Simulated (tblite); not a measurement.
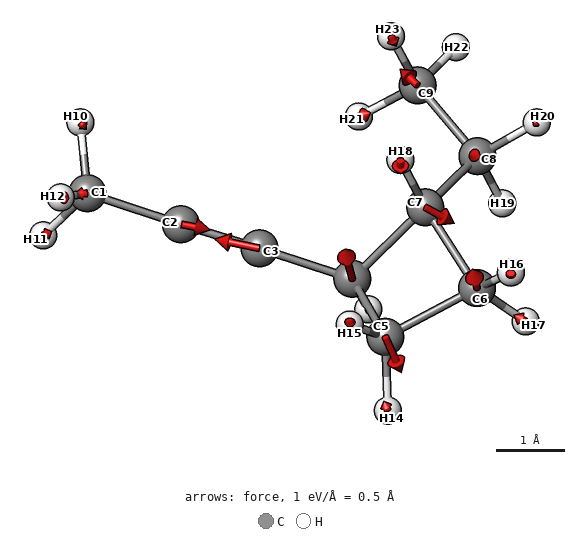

Starting geometry of C9H14 with the computed forces as red arrows. A ball-and-stick model, seen at a tilt.

These are results of tblite 0.8.0, GFN2-xTB geometry optimisation, gas phase, not measurements. 

**What follows when this structure is relaxed?**

It isn't relaxed: the largest force vector, on a C atom, is 1.75 eV/Å. The final displacements have little in common with the starting forces (cosine between the two patterns 0.13). After 98 geometry steps the energy has fallen by 0.190 eV. An H atom moves most after the best rigid fit: 0.41 Å. Largest moves by element: H 0.41 Å, C 0.19 Å. Near-neighbour distances that change, for instance: C–C 1.569 → 1.550 Å, C–H 1.108 → 1.092 Å, C–C 1.553 → 1.539 Å, C–H 1.081 → 1.093 Å. Bond angles that change, for instance: C–C–H 115.2° → 112.0°, C–C–H 112.7° → 109.8°, C–C–C 86.1° → 88.9°.
